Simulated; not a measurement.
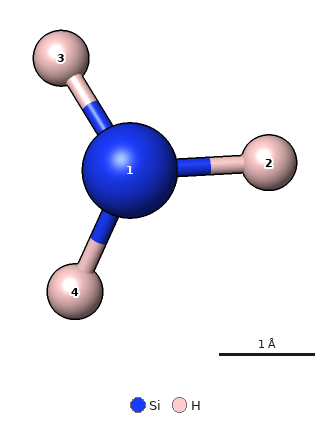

Figure 1. The structure as given in the input (ball-and-stick view, seen on its broad side; atoms are numbered from 1 in the order of the input). Bond lengths as drawn: H–Si 1.49 Å.

# Single-point calculation of SiH$_{3}$

The run: single-point calculation of SiH$_{3}$, multiplicity 2. Method and program: CCSD(T)/def2-TZVPP, UHF.

The geometry was optimised with B3LYP/def2-SVP.

Input file
```yaml
crystal:
  periodic: [false, false, false]
  atoms:
    - symbol: Si
      position_ang: [-0.121875, 0.021278, -0.032700]
    - symbol: H
      position_ang: [-0.952431, -0.496926, 1.094404]
    - symbol: H
      position_ang: [-0.531116, -0.595566, -1.329135]
    - symbol: H
      position_ang: [-0.182979, 1.511213, -0.103968]
basis:
  gaussian:
    orbitals: def2-TZVPP
magnetization:
  spin_polarized: true
  initial_magnetization: 1
correlation:
  method: ccsd_t
  frozen_orbitals: {H: 0, Si: 5}
scf:
  omitted_lower_state_checks: [cluster_reference, increment]
```

Run on 1 thread of Arm Neoverse V2, 24 GiB of memory available, shared host.

Run as:
```bash
dft run in.yaml --threads 1 --pin off --max-ram 3480MiB --events-out events.jsonl --progress --plain --runs-dir runs
```

The program's output
```
Functional definition: HF
  name "HF"
  exchange = exact_x
  correlation = 0
these checks for a lower state are left out or cut short: cluster_reference, increment
467 factors; integrals over basis functions are off by at most 1.0e-3 eV
mean field evaluation 1: about -7907.8913 eV, gradient 7.3e0 eV
mean field evaluation 2: about -7907.8929 eV, gradient 7.3e0 eV
mean field evaluation 4: about -7908.6289 eV, gradient 6.7e-1 eV
mean field evaluation 8: about -7908.6385 eV, gradient 2.5e-3 eV
mean field -7908.63848750 eV, -290.6371037478 hartree, gradient 9.4e-6 eV, S^2 0.754985; 0 other end points of the search recorded, 0 dependent functions left out
5 core orbitals not correlated: weight in the atoms' cores, before any rotation towards them, 1.000 or more for the frozen orbitals, at most 0.000 for the correlated occupied ones
reference -7908.63848750 eV, -290.6371037478 hartree; 4, 3 occupied and 75, 76 virtual orbitals, 467 factors
second order -3.17725251 eV of doubles, -0.00000000 eV of singles
cycle   1  -3.68604638 eV  change   -5.1e-1 eV  update   5.4e-2
cycle   2  -3.88629204 eV  change   -2.0e-1 eV  update   2.1e-2
cycle   3  -3.89407374 eV  change   -7.8e-3 eV  update   6.0e-3
cycle   4  -3.89353611 eV  change    5.4e-4 eV  update   1.9e-3
cycle   5  -3.89312830 eV  change    4.1e-4 eV  update   7.8e-4
cycle   6  -3.89320600 eV  change   -7.8e-5 eV  update   2.6e-4
cycle   7  -3.89329808 eV  change   -9.2e-5 eV  update   8.1e-5
cycle   8  -3.89329945 eV  change   -1.4e-6 eV  update   2.4e-5
cycle   9  -3.89329237 eV  change    7.1e-6 eV  update   7.3e-6
perturbative correction -0.09637318 eV, -0.0035416489 hartree
Total energy: -7912.62815304 eV, -290.7837212522 hartree
Checks for a lower state left out: cluster_reference, increment
```

Results in brief

```csv
quantity,value
outcome,converged
total energy,−290.783721 hartree
SCF energy,−290.637104 hartree
MP2 energy,−290.753866 hartree
CCSD energy,−290.780180 hartree
correlation energy,−0.146618 hartree
(T) correction,−0.003542 hartree
basis functions,84
T1 diagnostic,0.015
⟨S²⟩,0.755
SCF solution under orbital rotations,stable
wall time,1.7 s
peak memory,0.28 GiB
```
